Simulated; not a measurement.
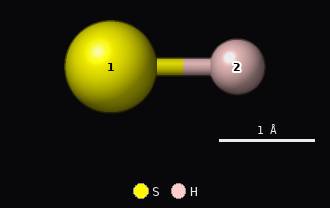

Figure 1. The starting structure (ball-and-stick view, seen on its broad side; atoms are numbered from 1 in the order of the input).

Geometry relaxation, with input and output: HS

System: HS, multiplicity 2.
Method: MP2/6-31G*, UHF.

The geometry comes from this level: GFN2-xTB. Figures and captions count atoms from 1; the log counts them from 0 in places.

The program's output
```
The last accepted step is kept in runs//last_step.txt (removed where the run ends without a failure and the disk answers)
Functional definition: HF
  name "HF"
  exchange = exact_x
  correlation = 0
these checks for a lower state are left out or cut short: cluster_reference
206 factors; integrals over basis functions are off by at most 4.2e-4 eV
mean field evaluation 1: about -10831.4885 eV, gradient 6.7e0 eV
mean field evaluation 2: about -10831.4987 eV, gradient 6.7e0 eV
mean field evaluation 4: about -10831.8796 eV, gradient 5.9e-1 eV
mean field evaluation 8: about -10831.8842 eV, gradient 1.8e-3 eV
mean field evaluation 16: about -10831.8831 eV, gradient 3.2e-1 eV
mean field -10831.88418184 eV, -398.0644015678 hartree, gradient 2.9e-6 eV, S^2 0.757642; 2 other end points of the search recorded, 0 dependent functions left out
5 core orbitals not correlated: weight in the atoms' cores, before any rotation towards them, 1.000 or more for the frozen orbitals, at most 0.000 for the correlated occupied ones
reference -10831.88418184 eV, -398.0644015678 hartree; 4, 3 occupied and 12, 13 virtual orbitals, 206 factors
second order -2.65134932 eV of doubles, -0.00000000 eV of singles
the calculation of the forces begins
relax step   1: F+E_penalty+E_count = -10834.53553116 eV  Δ(F+E_penalty+E_count) = +0.000e0 eV  max|allowed force component| = 3.474e-1 eV/Å  Δτ_max = 0.0000 Å  (76 SCF iters, accepted)
these checks for a lower state are left out or cut short: starts, cluster_reference, orbital_swaps, neighbouring_geometries, increment
206 factors; integrals over basis functions are off by at most 4.2e-4 eV
mean field evaluation 32: about -10831.8649 eV, gradient 3.0e-1 eV
mean field -10831.88292168 eV, -398.0643552577 hartree, gradient 2.6e-6 eV, S^2 0.757647; 0 other end points of the search recorded, 0 dependent functions left out
5 core orbitals not correlated: weight in the atoms' cores, before any rotation towards them, 1.000 or more for the frozen orbitals, at most 0.000 for the correlated occupied ones
reference -10831.88292168 eV, -398.0643552577 hartree; 4, 3 occupied and 12, 13 virtual orbitals, 206 factors
second order -2.65507978 eV of doubles, -0.00000000 eV of singles
the calculation of the forces begins
relax step   2: F+E_penalty+E_count = -10834.53800146 eV  Δ(F+E_penalty+E_count) = -2.470e-3 eV  max|allowed force component| = 1.231e-1 eV/Å  Δτ_max = 0.0045 Å  (30 SCF iters, accepted)
these checks for a lower state are left out or cut short: starts, cluster_reference, orbital_swaps, neighbouring_geometries, increment
206 factors; integrals over basis functions are off by at most 4.1e-4 eV
mean field -10831.88119634 eV, -398.0642918528 hartree, gradient 1.5e-6 eV, S^2 0.757650; 0 other end points of the search recorded, 0 dependent functions left out
5 core orbitals not correlated: weight in the atoms' cores, before any rotation towards them, 1.000 or more for the frozen orbitals, at most 0.000 for the correlated occupied ones
reference -10831.88119634 eV, -398.0642918528 hartree; 4, 3 occupied and 12, 13 virtual orbitals, 206 factors
second order -2.65717315 eV of doubles, -0.00000000 eV of singles
the calculation of the forces begins
relax step   3: F+E_penalty+E_count = -10834.53836949 eV  Δ(F+E_penalty+E_count) = -3.680e-4 eV  max|allowed force component| = 2.464e-3 eV/Å  Δτ_max = 0.0025 Å  (30 SCF iters, accepted)
these checks for a lower state are left out or cut short: starts, cluster_reference, orbital_swaps, neighbouring_geometries, increment
206 factors; integrals over basis functions are off by at most 4.1e-4 eV
mean field -10831.88115325 eV, -398.0642902693 hartree, gradient 5.6e-6 eV, S^2 0.757650; 0 other end points of the search recorded, 0 dependent functions left out
5 core orbitals not correlated: weight in the atoms' cores, before any rotation towards them, 1.000 or more for the frozen orbitals, at most 0.000 for the correlated occupied ones
reference -10831.88115325 eV, -398.0642902693 hartree; 4, 3 occupied and 12, 13 virtual orbitals, 206 factors
second order -2.65721639 eV of doubles, -0.00000000 eV of singles
the calculation of the forces begins
relax step   4: F+E_penalty+E_count = -10834.53836964 eV  Δ(F+E_penalty+E_count) = -1.530e-7 eV  max|allowed force component| = 1.080e-5 eV/Å  Δτ_max = 0.0001 Å  (24 SCF iters, accepted)
these checks for a lower state are left out or cut short: cluster_reference
206 factors; integrals over basis functions are off by at most 4.1e-4 eV
mean field evaluation 64: about -10831.8808 eV, gradient 1.5e-1 eV
```

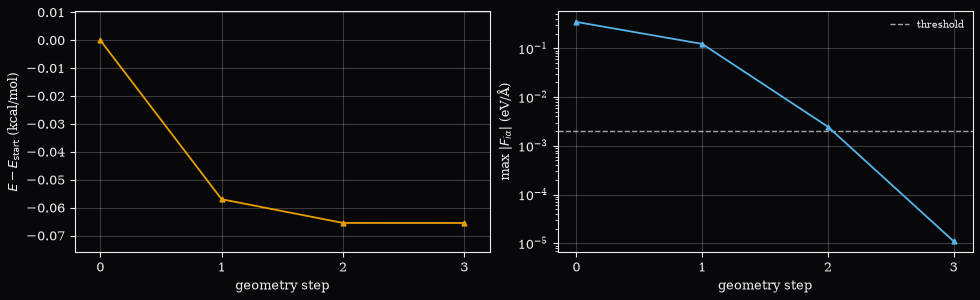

Figure 2. Progress of the relaxation, step by step (the first geometry is step 0 here and step 1 in the log). The largest moves after the best rigid fit, 0.007 Å, are those of S1 and H2. Largest moves by element: S 0.007 Å, H 0.007 Å. Among the contacts that change: S1–H2 1.330 → 1.344 Å. The energy falls by 0.07 kcal/mol in 3 geometry steps. Largest force component: 0.35 eV/Å at the start, under 0.0001 eV/Å at the end. (Atoms are counted from 1 in the order of the input.)

```
mean field -10831.88115325 eV, -398.0642902693 hartree, gradient 5.6e-6 eV, S^2 0.757650; 3 other end points of the search recorded, 0 dependent functions left out
5 core orbitals not correlated: weight in the atoms' cores, before any rotation towards them, 1.000 or more for the frozen orbitals, at most 0.000 for the correlated occupied ones
reference -10831.88115325 eV, -398.0642902693 hartree; 4, 3 occupied and 12, 13 virtual orbitals, 206 factors
second order -2.65721639 eV of doubles, -0.00000000 eV of singles
the calculation of the forces begins
Total energy: -10834.53836964 eV, -398.1619411706 hartree
Atom 0 at     0.574044    -0.187643     0.295193 Å, force     0.000011    -0.000004     0.000006 eV/Å
Atom 1 at    -0.574044     0.187643    -0.295193 Å, force    -0.000011     0.000004    -0.000006 eV/Å
Dipole moment:    -0.197199     0.064460    -0.101406 e Å
Checks for a lower state left out: cluster_reference
```

Trajectory as extended XYZ (Å, eV, eV/Å), 4 frames, from step=1 to step=4
```
2
Properties=species:S:1:pos:R:3:forces:R:3 step=1 energy=-10834.53553
S     0.5680   -0.1857    0.2921    0.3474  -0.1136   0.1786
H    -0.5680    0.1857   -0.2921   -0.3474   0.1136  -0.1786
2
Properties=species:S:1:pos:R:3:forces:R:3 step=2 energy=-10834.53800
S     0.5719   -0.1869    0.2941    0.1231  -0.0402   0.0633
H    -0.5719    0.1869   -0.2941   -0.1231   0.0402  -0.0633
2
Properties=species:S:1:pos:R:3:forces:R:3 step=3 energy=-10834.53837
S     0.5740   -0.1876    0.2952    0.0025  -0.0008   0.0013
H    -0.5740    0.1876   -0.2952   -0.0025   0.0008  -0.0013
2
Properties=species:S:1:pos:R:3:forces:R:3 step=4 energy=-10834.53837
S     0.5740   -0.1876    0.2952    0.0000   0.0000   0.0000
H    -0.5740    0.1876   -0.2952    0.0000   0.0000   0.0000
```

This output came from the following input.

Input file
```yaml
crystal:
  periodic: [false, false, false]
  atoms:
    - symbol: S
      position_ang: [0.568010, -0.185670, 0.292090]
    - symbol: H
      position_ang: [-0.568010, 0.185670, -0.292090]
basis:
  gaussian:
    orbitals: "6-31G*"
magnetization:
  spin_polarized: true
  initial_magnetization: 1
correlation:
  method: mp2
relax:
  f_tol: 0.002
output: {orbitals: {seedname: orbitals}}
```

Launched with:
```bash
dft run in.yaml --threads 1 --pin off --max-ram 2610MiB --events-out events.jsonl --progress --plain --runs-dir runs
```

Key numbers

| quantity | value |
| --- | --- |
| outcome | converged |
| total energy | −398.161941 hartree |
| SCF energy | −398.064290 hartree |
| MP2 energy | −398.161941 hartree |
| correlation energy | −0.097651 hartree |
| basis functions | 21 |
| largest force | 0.000 eV/Å |
| ⟨S²⟩ | 0.758 |
| SCF solution under orbital rotations | stable |
| HOMO of the SCF reference (either spin) | −10.24 eV |
| LUMO of the SCF reference (either spin) | 0.18 eV |
| hardware | 1 thread of AMD EPYC (Zen 3), 192 GiB of memory available, shared host |
| wall time | 1.1 s |
| peak memory | 0.091 GiB |
